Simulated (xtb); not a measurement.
# Frequency calculation of C$_{2}$H$_{6}$BBrSi (part 1 of 2)

C$_{2}$H$_{6}$BBrSi, SMILES B[Si@@H]1C[C@@H]1Br, computed with GFN1-xTB (xtb 6.7.1 later snapshot).

The geometry was optimised with GFN1-xTB.

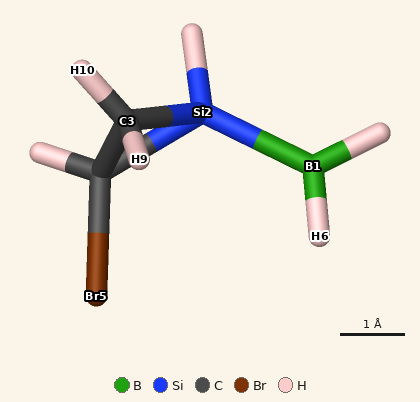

*The structure (stick view, seen at a tilt; atoms are numbered from 1 in the order of the input).*

Bond lengths as drawn: Br–C 1.96 Å, B–H 1.20 Å, B–Si 1.95 Å, C–C 1.57 Å, C–H 1.09 Å, C–Si 1.88 Å and H–Si 1.45 Å.

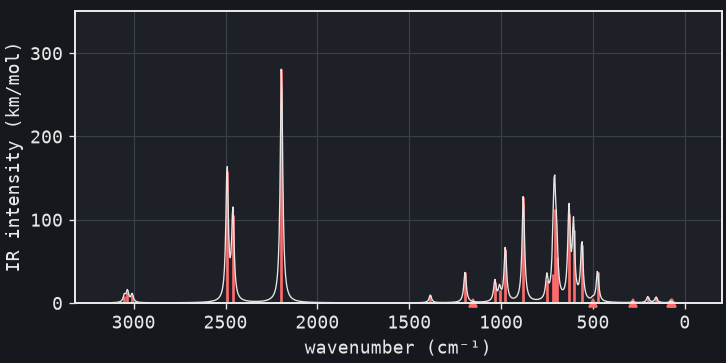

*Harmonic infrared spectrum, unscaled: sticks (degenerate modes added up, dark ones marked on the axis) with a Lorentzian envelope of 16 cm⁻¹ full width, scaled to the tallest stick.*

27 modes from 70 to 3050 cm⁻¹, none imaginary. The strongest line is at 2195 cm⁻¹ (281 km/mol).

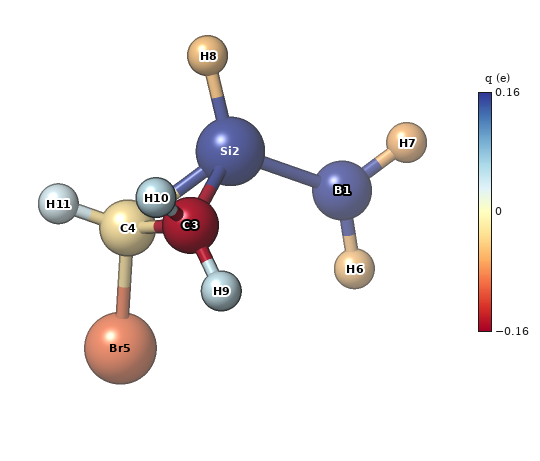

*Mulliken charges, as the colour of each atom (ball-and-stick view, seen at a tilt; atoms are numbered from 1 in the order of the input).*

By element: B +0.16, Si +0.15, C −0.15 to −0.03, Br −0.09 and H −0.06 to +0.05 e.

These pictures come from the run below.

### The input (struc.xyz)
```
11
start
B     -1.34085     0.47145     1.56888
Si    -0.68275    -0.55775     0.05007
C      1.18424    -0.55908    -0.20790
C      0.36333     0.21766    -1.30336
Br     0.74434     2.13827    -1.38215
H     -0.93832     1.57501     1.80067
H     -2.09663     0.06171     2.39932
H     -1.30446    -1.79859    -0.37613
H      1.87201     0.06543     0.36001
H      1.72436    -1.42025    -0.60503
H      0.47472    -0.19387    -2.30436
```

### File input.inp
```
$symmetry
   desy=0.01
$end
```

Run as:
```bash
xtb struc.xyz --gfn1 --hess --chrg 0 --input input.inp > out.txt
```

### The program's output
```
* xtb version 6.7.1
   ID    Z sym.   atoms
    1    5 B      1
    2   14 Si     2
    3    6 C      3, 4
    4   35 Br     5
    5    1 H      6-11

           -------------------------------------------------
          |                Calculation Setup                |
           -------------------------------------------------

          program call               : xtb struc.xyz --gfn1 --hess --chrg 0 --input input.inp
          coordinate file            : struc.xyz
          omp threads                :                     1

########################################################################
[WARNING] Please study the warnings concerning your input carefully
-1- prog_main_parseArguments: The use of '--gfn1' is discouraged, please use '--gfn 1' next time
########################################################################

           -------------------------------------------------
          |                 G F N 1 - x T B                 |
           -------------------------------------------------

      * Hamiltonian:
        H0-scaling (s, p, d)           1.850000    2.250000    2.000000
        zeta-weighting                 0.000000
      * Dispersion:
        s8                             2.400000
        a1                             0.630000
        a2                             5.000000
        s9                             0.000000
      * Repulsion:
        kExp                           1.500000
        rExp                           1.000000
      * Coulomb:
        alpha                          2.000000
        third order                    atomic
        anisotropic                    false
      * Halogen bond correction:
        rad-scale                      1.300000
        damping                        0.440000

          ...................................................
          :                      SETUP                      :
          :.................................................:
          :  # basis functions                  44          :
          :  # atomic orbitals                  42          :
          :  # shells                           24          :
          :  # electrons                        28          :
          :  # halogen bonds                     0          :
          :  max. iterations                   250          :
          :  Hamiltonian                  GFN1-xTB          :
          :  restarted?                      false          :
          :  GBSA solvation                  false          :
          :  PC potential                    false          :
          :  electronic temp.          300.0000000     K    :
          :  accuracy                    1.0000000          :
          :  -> integral cutoff          0.2500000E+02      :
          :  -> integral neglect         0.1000000E-07      :
          :  -> SCF convergence          0.1000000E-05 Eh   :
          :  -> wf. convergence          0.2000000E-04 e    :
          :  Broyden damping             0.4000000          :
          :  net charge                          0          :
          :  unpaired electrons                  0          :
          ...................................................

 iter      E             dE          RMSdq      gap      omega  full diag
   1    -14.5870336 -0.145870E+02  0.786E+00    0.92       0.0  T
   2    -14.6136502 -0.266166E-01  0.454E+00    1.85       1.0  T
   3    -14.6031427  0.105075E-01  0.136E+00    1.00       1.0  T
   4    -14.6187688 -0.156261E-01  0.350E-01    1.48       1.0  T
   5    -14.6191566 -0.387804E-03  0.819E-02    1.62       1.0  T
   6    -14.6192523 -0.956989E-04  0.173E-02    1.57       1.7  T
   7    -14.6192545 -0.219652E-05  0.488E-03    1.58       6.2  T
   8    -14.6192546 -0.779789E-07  0.197E-03    1.58      15.3  T
   9    -14.6192546 -0.722659E-08  0.280E-04    1.58     107.6  T
  10    -14.6192546 -0.104830E-09  0.135E-04    1.58     223.7  T
  11    -14.6192546 -0.797833E-10  0.409E-05    1.58     737.9  T

   *** convergence criteria satisfied after 11 iterations ***

         #    Occupation            Energy/Eh            Energy/eV
      -------------------------------------------------------------
         1        2.0000           -0.6953052             -18.9202
       ...           ...                  ...                  ...
         8        2.0000           -0.4784645             -13.0197
         9        2.0000           -0.4756767             -12.9438
        10        2.0000           -0.4619409             -12.5701
        11        2.0000           -0.4418091             -12.0222
        12        2.0000           -0.4266987             -11.6111
        13        2.0000           -0.4106265             -11.1737
        14        2.0000           -0.3921783             -10.6717 (HOMO)
        15                         -0.3342886              -9.0965 (LUMO)
        16                         -0.2361425              -6.4258
        17                         -0.1946669              -5.2972
        18                         -0.1721358              -4.6841
        19                         -0.1503411              -4.0910
       ...                                ...                  ...
        42                          1.5015224              40.8585
      -------------------------------------------------------------
                  HL-Gap            0.0578897 Eh            1.5753 eV
             Fermi-level           -0.3632334 Eh           -9.8841 eV

 SCC (total)                   0 d,  0 h,  0 min,  0.010 sec
 SCC setup                      ...        0 min,  0.000 sec (  0.826%)
 Dispersion                     ...        0 min,  0.000 sec (  0.375%)
 classical contributions        ...        0 min,  0.000 sec (  0.093%)
 integral evaluation            ...        0 min,  0.002 sec ( 22.506%)
 iterations                     ...        0 min,  0.003 sec ( 35.474%)
 molecular gradient             ...        0 min,  0.004 sec ( 39.568%)
 printout                       ...        0 min,  0.000 sec (  1.024%)

         :::::::::::::::::::::::::::::::::::::::::::::::::::::
         ::                     SUMMARY                     ::
         :::::::::::::::::::::::::::::::::::::::::::::::::::::
         :: total energy             -14.484093297902 Eh    ::
         :: gradient norm              0.000076508752 Eh/a0 ::
         :: HOMO-LUMO gap              1.575258777067 eV    ::
         ::.................................................::
         :: SCC energy               -14.619254610369 Eh    ::
         :: -> electrostatic           0.005177087244 Eh    ::
         :: repulsion energy           0.139532058757 Eh    ::
         :: dispersion energy         -0.004370746290 Eh    ::
         :: halogen bond corr.         0.000000000000 Eh    ::
         :: add. restraining           0.000000000000 Eh    ::
         :: total charge              -0.000000000000 e     ::
         :::::::::::::::::::::::::::::::::::::::::::::::::::::

           -------------------------------------------------
          |                Numerical Hessian                |
           -------------------------------------------------
step length          :   0.00500
SCC accuracy         :   0.30000
Hessian scale factor :   1.00000
frozen atoms in %    :   0.00000    0
RMS gradient         :   0.00008
estimated CPU  time      0.01 min

writing file <hessian>, containing the non-mass-weighted Hessian matrix in atomic units (Eₕ/Bohr²).

 projected vibrational frequencies (cm⁻¹)
eigval :       -0.00    -0.00    -0.00     0.00     0.00     0.00
eigval :       69.84    76.89   156.88   201.88   283.67   475.41
eigval :      501.29   560.74   606.11   630.81   698.03   709.59
eigval :      716.13   751.22   879.33   977.15  1008.68  1034.15
eigval :     1151.45  1196.30  1385.40  2195.47  2459.97  2491.52
eigval :     3008.21  3033.53  3050.21
           -------------------------------------------------
          |                Property Printout                |
           -------------------------------------------------

    * Orbital Energies and Occupations
```

The xtb run behind this (11 atoms in its input) took 0.56 s (wall time) on one thread of Arm Neoverse V1. The host was shared with other jobs.
